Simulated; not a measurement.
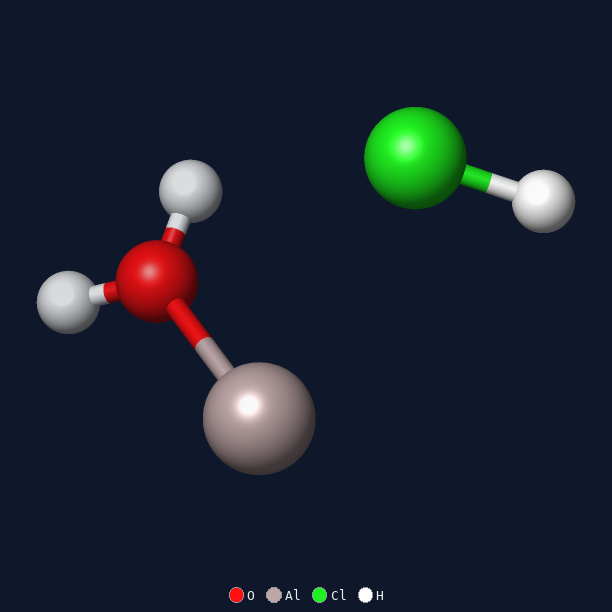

Charge +1, singlet. The geometry was computed by an optimisation with PBE0-D4/def2-TZVP. No frequency run is at hand to confirm it as a minimum. Method: RKS PBE0-D4/def2-TZVPP.

What does the calculation give?

The species is AlClH₃O⁺.
- HOMO energy (Kohn–Sham orbital): −12.19 eV
- LUMO energy (Kohn–Sham orbital): −6.34 eV
- HOMO–LUMO gap: 5.84 eV

Timing: the PBE0-D4/def2-TZVPP run behind this (6 atoms in its input) took 1.4 s of wall time on 2 threads of Arm Neoverse V2. The host was shared, and the program was a development build.
